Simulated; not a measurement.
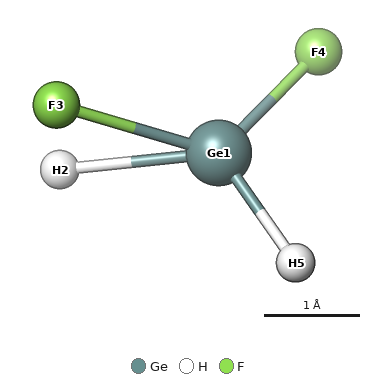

Figure 1. The starting structure (ball-and-stick view, seen at a tilt; atoms are numbered from 1 in the order of the input). Sticks mark near contacts. Bond lengths as drawn: F–Ge 1.68 to 1.88 Å and Ge–H 1.55 to 1.75 Å.

## GeH2F2: geometry relaxation

The run: geometry relaxation of GeH2F2. Method and program: RKS B3LYP-D4/def2-mTZVP.

The input holds or restrains some coordinates. It belongs to a series of runs on one base structure; here: pulled along the bonds that form and break, towards end A. Figures and captions count atoms from 1; the log counts them from 0 in places.

The program's output:
```
The last accepted step is kept in [file] (removed where the run ends without a failure and the disk answers)
Engine: dft, x86_64-unknown-linux-gnu
Functional definition: B3LYP
  parameter a0 = 0.2
  parameter ax = 0.72
  parameter ac = 0.81
  exchange = (1 - a0 - ax)*slater_x + ax*b88_x + a0*exact_x
  correlation = (1 - ac)*vwn_rpa_c + ac*lyp_c
767 factors; integrals over basis functions are off by at most 4.0e-4 eV
mean field evaluation 1: about -61981.9088 eV, gradient 5.5e1 eV
mean field evaluation 2: about -61965.2039 eV, gradient 1.2e2 eV
mean field evaluation 4: about -61985.8901 eV, gradient 7.6e0 eV
mean field evaluation 8: about -61985.9793 eV, gradient 3.7e-1 eV
mean field evaluation 16: about -61985.9795 eV, gradient 4.9e-5 eV
mean field -61985.97951199 eV, -2277.9427314598 hartree, gradient 4.9e-5 eV, S^2 0.000000; 0 other end points of the search recorded, 0 dependent functions left out
the calculation of the forces begins
reference -61985.97970312 eV, -2277.9427384837 hartree; 26, 26 occupied and 54, 54 virtual orbitals, 767 factors
relax step   1: F+E_penalty+E_count = -61986.07328340 eV  Δ(F+E_penalty+E_count) = +0.000e0 eV  max|allowed force component| = 5.048e0 eV/Å  E_restraint = 11.84376616 eV  max|allowed force component, restraints' pulls added| = 2.302e1 eV/Å  Δτ_max = 0.0000 Å  (27 SCF iters, accepted)
  distance H 1 - F 2 = 1.2776 Å
  distance Ge 0 - H 1 = 1.7500 Å
  distance Ge 0 - F 2 = 1.8800 Å
these checks for a lower state are left out or cut short: starts, cluster_reference, orbital_swaps, neighbouring_geometries, increment
767 factors; integrals over basis functions are off by at most 3.2e-4 eV
mean field -61987.71396263 eV, -2278.0064713452 hartree, gradient 1.2e-5 eV, S^2 0.000000; 0 other end points of the search recorded, 0 dependent functions left out
the calculation of the forces begins
reference -61987.71415423 eV, -2278.0064783862 hartree; 26, 26 occupied and 54, 54 virtual orbitals, 767 factors
relax step   2: F+E_penalty+E_count = -61987.80713366 eV  Δ(F+E_penalty+E_count) = -1.734e0 eV  max|allowed force component| = 2.834e0 eV/Å  E_restraint = 4.14333518 eV  max|allowed force component, restraints' pulls added| = 1.430e1 eV/Å  Δτ_max = 0.1949 Å  (35 SCF iters, accepted)
  distance H 1 - F 2 = 1.6357 Å
  distance Ge 0 - H 1 = 1.6252 Å
  distance Ge 0 - F 2 = 1.8698 Å
these checks for a lower state are left out or cut short: starts, cluster_reference, orbital_swaps, neighbouring_geometries, increment
767 factors; integrals over basis functions are off by at most 4.2e-4 eV
mean field evaluation 32: about -61988.8008 eV, gradient 6.8e-6 eV
mean field -61988.80076430 eV, -2278.0464105697 hartree, gradient 6.7e-6 eV, S^2 0.000000; 0 other end points of the search recorded, 0 dependent functions left out
the calculation of the forces begins
reference -61988.80095653 eV, -2278.0464176342 hartree; 26, 26 occupied and 54, 54 virtual orbitals, 767 factors
relax step   3: F+E_penalty+E_count = -61988.89449218 eV  Δ(F+E_penalty+E_count) = -1.087e0 eV  max|allowed force component| = 2.017e0 eV/Å  E_restraint = 0.58221734 eV  max|allowed force component, restraints' pulls added| = 5.392e0 eV/Å  Δτ_max = 0.1949 Å  (33 SCF iters, accepted)
  distance H 1 - F 2 = 1.9716 Å
  distance Ge 0 - H 1 = 1.5817 Å
  distance Ge 0 - F 2 = 1.8056 Å
these checks for a lower state are left out or cut short: starts, cluster_reference, orbital_swaps, neighbouring_geometries, increment
767 factors; integrals over basis functions are off by at most 4.9e-4 eV
mean field -61989.49055305 eV, -2278.0717598386 hartree, gradient 9.0e-6 eV, S^2 0.000000; 0 other end points of the search recorded, 0 dependent functions left out
the calculation of the forces begins
reference -61989.49074327 eV, -2278.0717668292 hartree; 26, 26 occupied and 54, 54 virtual orbitals, 767 factors
relax step   4: F+E_penalty+E_count = -61989.58531815 eV  Δ(F+E_penalty+E_count) = -6.908e-1 eV  max|allowed force component| = 1.385e0 eV/Å  E_restraint = 0.06581214 eV  max|allowed force component, restraints' pulls added| = 1.192e0 eV/Å  Δτ_max = 0.1948 Å  (29 SCF iters, accepted)
  distance H 1 - F 2 = 2.1695 Å
  distance Ge 0 - H 1 = 1.5429 Å
  distance Ge 0 - F 2 = 1.7234 Å
these checks for a lower state are left out or cut short: starts, cluster_reference, orbital_swaps, neighbouring_geometries, increment
767 factors; integrals over basis functions are off by at most 5.1e-4 eV
mean field -61989.53745510 eV, -2278.0734834573 hartree, gradient 2.2e-5 eV, S^2 0.000000; 0 other end points of the search recorded, 0 dependent functions left out
the calculation of the forces begins
reference -61989.53764458 eV, -2278.0734904205 hartree; 26, 26 occupied and 54, 54 virtual orbitals, 767 factors
relax step   5: F+E_penalty+E_count = -61989.63267044 eV  Δ(F+E_penalty+E_count) = -4.735e-2 eV  max|allowed force component| = 1.596e0 eV/Å  E_restraint = 0.06639980 eV  max|allowed force component, restraints' pulls added| = 1.545e-1 eV/Å  Δτ_max = 0.0657 Å  (28 SCF iters, accepted)
  distance H 1 - F 2 = 2.1762 Å
  distance Ge 0 - H 1 = 1.5236 Å
  distance Ge 0 - F 2 = 1.7039 Å
these checks for a lower state are left out or cut short: starts, cluster_reference, orbital_swaps, neighbouring_geometries, increment
767 factors; integrals over basis functions are off by at most 5.1e-4 eV
mean field -61989.53922956 eV, -2278.0735486674 hartree, gradient 5.6e-6 eV, S^2 0.000000; 0 other end points of the search recorded, 0 dependent functions left out
the calculation of the forces begins
reference -61989.53941907 eV, -2278.0735556320 hartree; 26, 26 occupied and 54, 54 virtual orbitals, 767 factors
relax step   6: F+E_penalty+E_count = -61989.63458373 eV  Δ(F+E_penalty+E_count) = -1.913e-3 eV  max|allowed force component| = 1.647e0 eV/Å  E_restraint = 0.06626554 eV  max|allowed force component, restraints' pulls added| = 5.418e-2 eV/Å  Δτ_max = 0.0171 Å  (28 SCF iters, accepted)
  distance H 1 - F 2 = 2.1765 Å
  distance Ge 0 - H 1 = 1.5232 Å
  distance Ge 0 - F 2 = 1.7024 Å
767 factors; integrals over basis functions are off by at most 5.1e-4 eV
mean field evaluation 64: about -61989.5391 eV, gradient 2.8e-1 eV
```

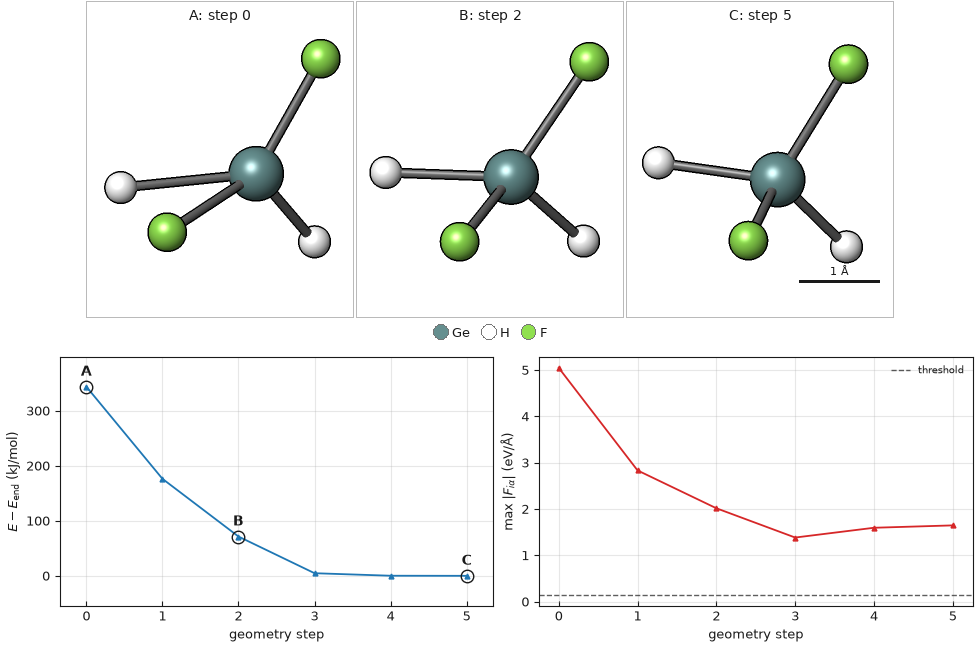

Figure 2. Frames of the restrained relaxation (ball-and-stick view, seen at a tilt) above the curves, on which the letters mark them (the first geometry is step 0 here and step 1 in the log).

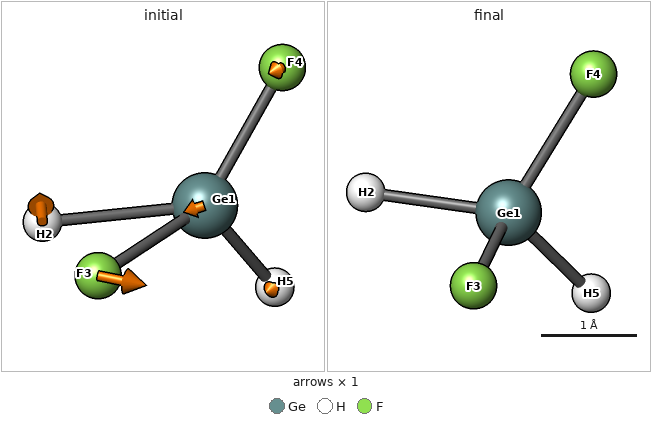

Figure 3. Before (left) and after (right) the restrained relaxation, at one scale (ball-and-stick view, seen at a tilt). The orange arrows give the displacements, at true length. Over 5 geometry steps the energy falls by 343.6 kJ/mol. The largest force component goes from 5 to 1.6 eV/Å. F3 moves most after the best rigid fit: 0.56 Å. Largest moves by element: F 0.56 Å, H 0.53 Å, Ge 0.25 Å. Distances before and after: Ge1–H2 1.750 → 1.523 Å, Ge1–F3 1.880 → 1.702 Å, Ge1–F4 1.679 → 1.741 Å, Ge1–H5 1.549 → 1.527 Å. Among the angles that change: H2–Ge1–F3 41.0° → 84.7°, F3–Ge1–F4 122.9° → 109.1°, F3–Ge1–H5 122.9° → 113.4°. (Atoms are counted from 1 in the order of the input.)

```
mean field -61989.53922956 eV, -2278.0735486674 hartree, gradient 5.6e-6 eV, S^2 0.000000; 1 other end points of the search recorded, 0 dependent functions left out
the calculation of the forces begins
reference -61989.53941907 eV, -2278.0735556320 hartree; 26, 26 occupied and 54, 54 virtual orbitals, 767 factors
Total energy: -61989.63477325 eV, -2278.0770598333 hartree
Atom 0 at     0.122595    -0.064079     0.202116 Å, force    -0.440240     0.070687     0.867052 eV/Å
Atom 1 at     0.475201     0.060625     1.678638 Å, force    -1.228180    -0.014135     0.546660 eV/Å
Atom 2 at     1.806227    -0.002947    -0.042301 Å, force     1.646991    -0.023557    -1.431530 eV/Å
Atom 3 at    -0.603967     1.368070    -0.469693 Å, force     0.021903    -0.035229     0.018142 eV/Å
Atom 4 at    -0.545356    -1.255570    -0.480860 Å, force    -0.000474     0.002234    -0.000325 eV/Å
Dipole moment:    -0.314484    -0.423328     0.193823 e Å
```

Trajectory as extended XYZ (Å, eV, eV/Å), 6 frames, from step=1 to step=6:
```
5
Properties=species:S:1:pos:R:3:forces:R:3 step=1 energy=-61986.07328
Ge    0.0000    0.0000    0.0000   -0.9269  -1.7613   5.0477
H     0.9646    0.0000    1.4601   -2.5451   0.1751   0.4902
F     1.8114    0.0000    0.5034    3.6921  -0.0685  -2.4947
F    -0.7913    1.3709   -0.5594   -0.5893   1.8213  -1.7304
H    -0.7300   -1.2648   -0.5162    0.3692  -0.1666  -1.3128
5
Properties=species:S:1:pos:R:3:forces:R:3 step=2 energy=-61987.80713
Ge    0.0347   -0.0003    0.1209    1.0632  -1.3175   2.5541
H     0.8079    0.0041    1.5503   -2.8338   0.2329   0.5390
F     1.8931   -0.0023    0.3265    0.7605   0.0231  -2.8063
F    -0.7714    1.3601   -0.5742    0.2647   0.3637  -0.2833
H    -0.7095   -1.2555   -0.5357    0.7453   0.6977  -0.0034
5
Properties=species:S:1:pos:R:3:forces:R:3 step=3 energy=-61988.89449
Ge    0.1233   -0.0157    0.1563    0.5169  -0.6795   1.2496
H     0.6409    0.0110    1.6506   -2.0161   0.2060   0.0812
F     1.9288   -0.0022    0.1580   -0.1806   0.0502  -2.0168
F    -0.7507    1.3452   -0.5572    0.7661  -0.3275   0.3466
H    -0.6877   -1.2322   -0.5198    0.9137   0.7508   0.3393
5
Properties=species:S:1:pos:R:3:forces:R:3 step=4 energy=-61989.58532
Ge    0.1308   -0.0481    0.2077   -0.2122   0.1481   0.7247
H     0.5109    0.0512    1.6998   -1.3437   0.0752   0.2227
F     1.8399   -0.0286   -0.0132    1.0093   0.0403  -1.3846
F    -0.6643    1.3513   -0.5050    0.4134  -0.2810   0.3144
H    -0.5625   -1.2197   -0.5014    0.1332   0.0174   0.1229
5
Properties=species:S:1:pos:R:3:forces:R:3 step=5 energy=-61989.63267
Ge    0.1280   -0.0624    0.1959   -0.4989   0.1291   0.9154
H     0.4733    0.0688    1.6741   -1.2211  -0.0175   0.5300
F     1.8152   -0.0165   -0.0370    1.5957  -0.0079  -1.4462
F    -0.6184    1.3706   -0.4621    0.1119  -0.1114   0.0159
H    -0.5434   -1.2544   -0.4831    0.0124   0.0077  -0.0152
5
Properties=species:S:1:pos:R:3:forces:R:3 step=6 energy=-61989.63458
Ge    0.1226   -0.0641    0.2021   -0.4402   0.0707   0.8671
H     0.4752    0.0606    1.6786   -1.2282  -0.0141   0.5467
F     1.8062   -0.0029   -0.0423    1.6470  -0.0236  -1.4315
F    -0.6040    1.3681   -0.4697    0.0219  -0.0352   0.0181
H    -0.5454   -1.2556   -0.4809   -0.0005   0.0022  -0.0003
```

This output came from the following input.

Input file:
```yaml
crystal:
  periodic: [false, false, false]
  atoms:
    - { symbol: Ge, position_ang: [0.0, 0.0, 0.0] }
    - { symbol: H, position_ang: [0.9646, 0.0, 1.4601] }
    - { symbol: F, position_ang: [1.8114, 0.0, 0.5034] }
    - { symbol: F, position_ang: [-0.7913, 1.3709, -0.5594] }
    - { symbol: H, position_ang: [-0.73, -1.2648, -0.5162] }
basis:
  gaussian: { orbitals: def2-mTZVP }
hamiltonian:
  xc: b3lyp
  dispersion: d4
relax:
  f_tol: 0.15
  max_steps: 25
  restrain:
    - { distance: [1, 2], at: 2.12, k: 30.0 }
    - { distance: [0, 1], at: 1.55, k: 30.0 }
    - { distance: [0, 2], at: 1.68, k: 30.0 }
```

Command:
```bash
dft run input.yaml --threads 1 --pin off --max-ram 2048MiB --backend cpu --events-out ev --progress --plain --runs-dir out
```

Summary:

- outcome: converged under the restraints of the input
- total energy: −61989.6348 eV
- mean-field energy: −61989.5394 eV
- largest force (length of the vector) at the end, held atoms and coordinates included: 2.182 eV/Å
- hardware: 1 thread of AMD EPYC (Zen 3), 32 GiB of memory available, shared host
- wall time: 23 s
- peak memory: 0.16 GiB
